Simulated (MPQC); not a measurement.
**[NH3]+ (SMILES [NH3+]) at USVWN3(MPQC)/6-31G(d) (spherical functions)**

Aim: the energy difference between two shapes of [NH3]+ at USVWN3(MPQC)/6-31G* (spherical functions), from 2 runs. 

The calculation is run with MPQC 2.3.1.

8 further runs of the same task are left out: 3 that didn't finish, 5 set aside as unsound or not needed.

### 1 The system as given

The species is [NH3]+ (4 atoms), meant as a doublet with charge +1. SMILES: `[NH3+]`. Geometry: relaxed at GFN2-xTB.

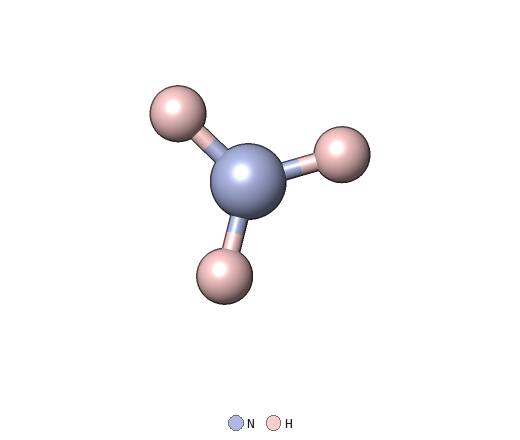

The structure, seen from a chosen angle (nitrogen light blue, hydrogen pink).

### 2 Energy and forces at USVWN3(MPQC)/6-31G(d) (spherical functions)

Input file job.in:

```
molecule<Molecule>: (
    symmetry = auto
    unit = bohr
    { atoms geometry } = {
        N  [ 0.00026456    -0.00154958    -0.00062361 ]
        H  [ 0.96508313    -0.45117211     1.62384166 ]
        H  [ -1.88114677    -0.45262720    -0.16971630 ]
        H  [ 0.91579907     0.90532999    -1.45350175 ]
    }
)
basis<GaussianBasisSet>: (
    name = "6-31G*"
    molecule = $:molecule
    puream = yes
)
mpqc: (
    checkpoint = no
    savestate = no
    restart = no
    do_energy = yes
    do_gradient = yes
    optimize = no
    mole<UKS>: (
        molecule = $:molecule
        basis = $:basis
        total_charge = 1
        multiplicity = 2
        memory = 1000000000
        print_evals = yes
        print_npa = yes
        maxiter = 80
        functional<StdDenFunctional>: ( name = "SVWN3" )
        integrator<RadialAngularIntegrator>: ( grid = coarse )
        guess_wavefunction<ExtendedHuckelWfn>: (
            molecule = $:molecule
            total_charge = 1
            multiplicity = 2
            basis<GaussianBasisSet>: (
                name = "STO-3G"
                molecule = $:molecule
            )
        )
    )
)
```

The run is started by

```console
mpqc job.in > job.out
```

What it wrote:

```text
MPQC: Massively Parallel Quantum Chemistry
[...]
  USCF::init: total charge = 1
[...]
  Integrated electron density error = -0.000129968725
  iter     1 energy =  -42.2877556475 delta = 1.41896e-01
  Integrated electron density error = 0.000100973722
  iter     2 energy =  -54.8907323968 delta = 1.28053e-01
[...]
  Integrated electron density error = 0.000006513090
  iter    11 energy =  -55.6879897207 delta = 3.74390e-07
  Integrated electron density error = 0.000006513086
  iter    12 energy =  -55.6879897207 delta = 1.00007e-07
  Integrated electron density error = 0.000006513083
  iter    13 energy =  -55.6879897207 delta = 2.78436e-08
[...]
  <S^2>      = 0.752532
  total scf energy =  -55.6879897207
[...]
  Integrated electron density error = 0.000006513342
  Total Gradient:
[...]
Value of the MolecularEnergy:  -55.6879897207
  Gradient of the MolecularEnergy:
      1    0.0000026124
      2   -0.0000879946
      3   -0.0000797502
      4   -0.0051456936
      5    0.0024358073
      6   -0.0086732299
      7    0.0100383757
      8    0.0024580554
      9    0.0009015764
     10   -0.0048952945
     11   -0.0048058682
     12    0.0078514036
[...]
        symmetry = c1
[...]
        nbasis = 20
[...]
      nalpha = 5
      nbeta = 4
[...]
```

Run time: 1.2 s. Hardware: 1 thread of Intel Xeon at 2.50GHz (Skylake/Cascade Lake), shared host.

### 3 The distorted shape, same level

Input file input.in:

```
% H3N
molecule<Molecule>: (
    symmetry = auto
    unit = bohr
    { atoms geometry } = {
        N  [ 0.01434302    -0.01604566    -0.03382799 ]
        H  [ 0.96648153    -0.43439323     1.57552325 ]
        H  [ -1.89270055    -0.51381086    -0.17938225 ]
        H  [ 0.88848308     0.98783165    -1.40531940 ]
    }
)
basis<GaussianBasisSet>: (
    name = "6-31G*"
    molecule = $:molecule
    puream = yes
)
mpqc: (
    checkpoint = no
    savestate = no
    restart = no
    do_energy = yes
    do_gradient = yes
    optimize = no
    mole<UKS>: (
        molecule = $:molecule
        basis = $:basis
        total_charge = 1
        multiplicity = 2
        memory = 1000000000
        print_evals = yes
        print_npa = yes
        maxiter = 80
        functional<StdDenFunctional>: ( name = "SVWN3" )
        integrator<RadialAngularIntegrator>: ( grid = coarse )
        guess_wavefunction<ExtendedHuckelWfn>: (
            molecule = $:molecule
            total_charge = 1
            multiplicity = 2
            basis<GaussianBasisSet>: (
                name = "STO-3G"
                molecule = $:molecule
            )
        )
    )
)
```

The run is started by

```console
mpqc input.in > input.out
```

What it wrote:

```text
MPQC: Massively Parallel Quantum Chemistry
[...]
  USCF::init: total charge = 1
[...]
  Integrated electron density error = -0.000105553255
  iter     1 energy =  -42.5591371398 delta = 1.41944e-01
  Integrated electron density error = 0.000094075118
  iter     2 energy =  -54.9096841724 delta = 1.26058e-01
[...]
  Integrated electron density error = 0.000000090268
  iter    14 energy =  -55.6870018811 delta = 6.07782e-08
  Integrated electron density error = 0.000000090269
  iter    15 energy =  -55.6870018811 delta = 1.02981e-07
  Integrated electron density error = 0.000000090268
  iter    16 energy =  -55.6870018811 delta = 2.87957e-08
[...]
  <S^2>      = 0.752498
  total scf energy =  -55.6870018811
[...]
  Integrated electron density error = 0.000000090303
  Total Gradient:
[...]
Value of the MolecularEnergy:  -55.6870018811
  Gradient of the MolecularEnergy:
      1    0.0254851410
      2    0.0069655310
      3   -0.0028045434
      4   -0.0115650624
      5    0.0059411106
      6   -0.0185246231
      7   -0.0040453732
      8   -0.0009130834
      9    0.0019468634
     10   -0.0098747055
     11   -0.0119935581
     12    0.0193823031
[...]
        symmetry = c1
[...]
        nbasis = 20
[...]
      nalpha = 5
      nbeta = 4
[...]
```

Run time: 1.6 s. Hardware: 1 thread of Intel Xeon at 2.50GHz (Skylake/Cascade Lake), shared host.

### 4 Outcome

Level: USVWN3(MPQC)/6-31G* (spherical functions).

```
                                 quantity         value
                first shape: total energy  -55.68799 Eh
                        first shape: ⟨S²⟩         0.753
    first shape: largest force on an atom    0.536 eV/Å
            distorted shape: total energy  -55.68700 Eh
                    distorted shape: ⟨S²⟩         0.752
distorted shape: largest force on an atom    1.366 eV/Å
   energy change with the atoms displaced      0.027 eV
```

What this shows: With the atoms displaced the energy rises by 0.03 eV (2.6 kJ/mol). The first shape isn't relaxed at this level, so the change isn't measured from a minimum. The largest force (first shape) is 0.54 eV/Å: the shape isn't a stationary point for this species at this level.
